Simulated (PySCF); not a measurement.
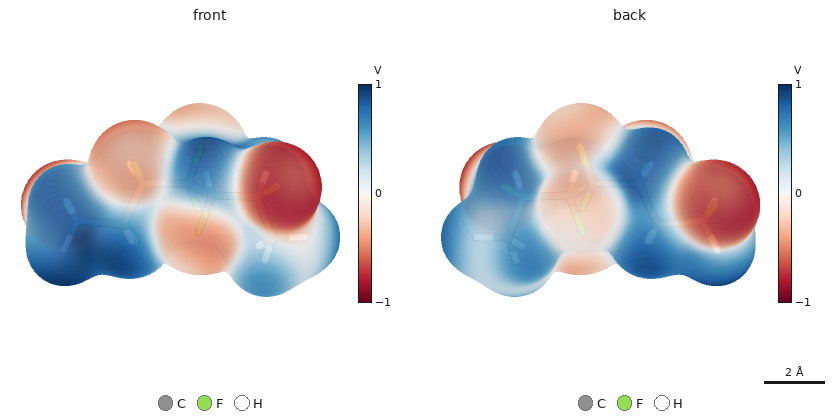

*C$_{7}$H$_{10}$F$_{6}$. The electrostatic potential painted on the density surface at 0.002 e/bohr³, seen from the front and from behind; red is negative and blue positive.*

Geometry: GFN2-xTB.

Computed with KT3/6-31G*, SCF density, gas phase, non-relativistic in PySCF 2.14.0.

```yaml
atoms:
  - { symbol: C, position_ang: [-3.0113, 0.4084, -0.9826] }
  - { symbol: C, position_ang: [-2.5823, 0.1697, 0.4544] }
  - { symbol: F, position_ang: [-3.3117, 0.9920, 1.2892] }
  - { symbol: C, position_ang: [-1.0919, 0.4575, 0.7076] }
  - { symbol: F, position_ang: [-0.6413, 1.4687, -0.1018] }
  - { symbol: C, position_ang: [-0.2154, -0.7884, 0.4843] }
  - { symbol: F, position_ang: [-0.6271, -1.7429, 1.3638] }
  - { symbol: F, position_ang: [-0.4409, -1.3289, -0.7426] }
  - { symbol: C, position_ang: [1.2989, -0.5610, 0.6675] }
  - { symbol: F, position_ang: [1.4686, 0.2019, 1.7998] }
  - { symbol: C, position_ang: [1.9714, 0.1219, -0.5200] }
  - { symbol: C, position_ang: [3.4858, 0.1042, -0.3541] }
  - { symbol: F, position_ang: [3.9504, -1.1858, -0.4285] }
  - { symbol: H, position_ang: [-4.0802, 0.2334, -1.0685] }
  - { symbol: H, position_ang: [-2.4810, -0.2664, -1.6470] }
  - { symbol: H, position_ang: [-2.7982, 1.4360, -1.2665] }
  - { symbol: H, position_ang: [-2.8057, -0.8540, 0.7804] }
  - { symbol: H, position_ang: [-0.9535, 0.7895, 1.7449] }
  - { symbol: H, position_ang: [1.7636, -1.5356, 0.8699] }
  - { symbol: H, position_ang: [1.6990, -0.4088, -1.4329] }
  - { symbol: H, position_ang: [1.6359, 1.1559, -0.5906] }
  - { symbol: H, position_ang: [3.9747, 0.6645, -1.1557] }
  - { symbol: H, position_ang: [3.7874, 0.4951, 0.6224] }
```

**Describe the electrostatic potential map.**

The most negative region (about −0.8 V) lies over F3 and F13, the most positive (about +1.0 V) over C12, H21 and H22.

Time and hardware: the KT3/6-31G* NMR shielding run behind this (23 atoms in its input) took 79 s on one thread of AMD EPYC 7B13, with a peak memory of 0.82 GiB. The host was shared with other jobs, which can slow a run.
